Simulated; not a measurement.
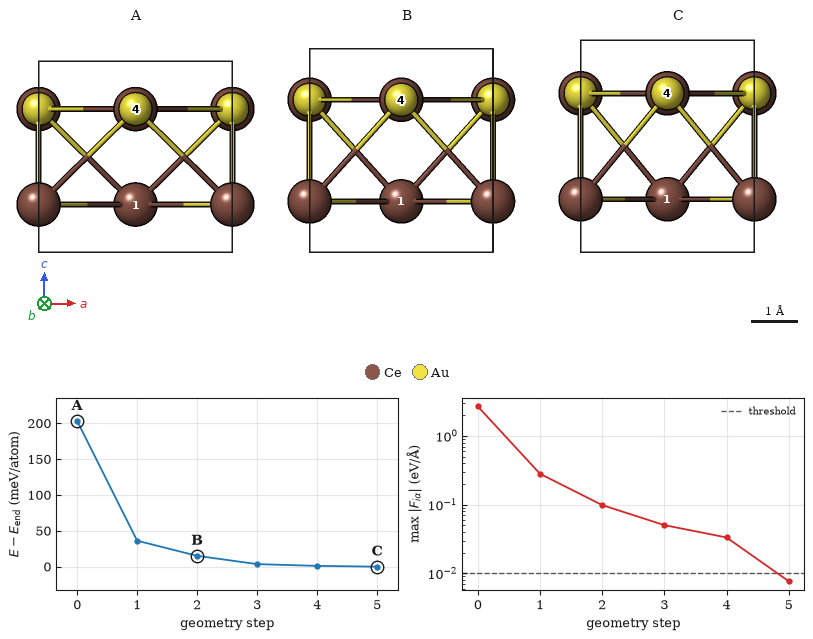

Frames of a relaxation of solid CeAu (built on the CrB type), marked on the history of the run. Style: ball-and-stick. Shown: the conventional cell (2 times the calculation's cell), along the b axis. Lengths and directions refer to the drawn axes.

These are results of an electronic-structure code, DFT PBEsol, scalar-relativistic, plane waves, PAW, not measurements.

Input file:
```yaml
crystal:
  lattice:
    - [2.1111384672, -5.5787588936, 0.0]
    - [2.1111384672, 5.5787588936, 0.0]
    - [0.0, 0.0, 4.1604640023]
  atoms:
    - { symbol: Ce, position: [0.85475, 0.14525, 0.25], spin: 1.0 }
    - { symbol: Ce, position: [0.14525, 0.85475, 0.75], spin: 1.0 }
    - { symbol: Au, position: [0.564, 0.436, 0.25] }
    - { symbol: Au, position: [0.436, 0.564, 0.75] }
basis:
  ecutwfc: 420
  ecutrho_ratio: 4
kpoints:
  mp_grid: { grid: [8, 8, 8] }
hamiltonian:
  xc: pbesol
scf:
  occupations: { method: gaussian, width: 0.05 }
output:
  forces: true
  stress: true
  eigenvalues: true
  populations: true
magnetization:
  spin_polarized: true
relax:
  f_tol: 0.01
  max_steps: 60
  cell: { stress_tol: 0.04 }
```

Run as
```bash
dft run input.yaml --threads 4 --pin off --max-ram 4096MiB --backend cpu --events-out ev --progress --plain --runs-dir out
```

**What happens along the run?**

The run was cut off at its time limit before the relaxation converged, so the last structure is only a point on the way. The largest moves relative to the cell, 0.22 Å, are those of Au3 and Au4. Au4 goes along +b. By element the largest moves are Au 0.22 Å, Ce 0.05 Å. The volume changes by +0.8 %, with a 4.222 → 3.786 Å (−10.3 %), b 11.158 → 11.303 Å (+1.3 %), c 4.160 → 4.618 Å (+11.0 %). Among the contacts that change: Au3–Au4 2.523 → 2.982 Å, Ce1–Au3 3.244 → 3.116 Å, Ce1–Au4 3.099 → 3.055 Å, Ce1–Au3 (another image) 3.148 → 3.164 Å. The space group stays Cmcm (No. 63). After 5 geometry steps the energy has fallen by 203 meV per atom. The largest force component goes from 2.7 to 0.0077 eV/Å. Pressure: 5.49 GPa at the start and 0.03 GPa at the end. The run took roughly 13 core-minutes on a shared host. From step 0 to 2: Au atoms move most (0.23 Å), volume −0.2 %, energy −188 meV per atom. From step 2 to 5: Ce atoms move most (0.02 Å), volume +1.0 %, energy −15.1 meV per atom.

```json
{"step": "0", "E − E(0), meV/atom": "0.00", "largest force component, eV/Å": "2.6764", "pressure, GPa": "5.49", "volume, Å³/atom": "24.500"}
{"step": "1", "E − E(0), meV/atom": "-166.96", "largest force component, eV/Å": "0.2804", "pressure, GPa": "-1.19", "volume, Å³/atom": "25.307"}
{"step": "2", "E − E(0), meV/atom": "-188.04", "largest force component, eV/Å": "0.0983", "pressure, GPa": "1.65", "volume, Å³/atom": "24.461"}
{"step": "3", "E − E(0), meV/atom": "-199.59", "largest force component, eV/Å": "0.0502", "pressure, GPa": "1.50", "volume, Å³/atom": "24.383"}
{"step": "4", "E − E(0), meV/atom": "-202.05", "largest force component, eV/Å": "0.0332", "pressure, GPa": "-1.00", "volume, Å³/atom": "24.975"}
{"step": "5", "E − E(0), meV/atom": "-203.15", "largest force component, eV/Å": "0.0077", "pressure, GPa": "0.03", "volume, Å³/atom": "24.700"}
```

Limits of the set-up: 4f states are treated without a Hubbard U.
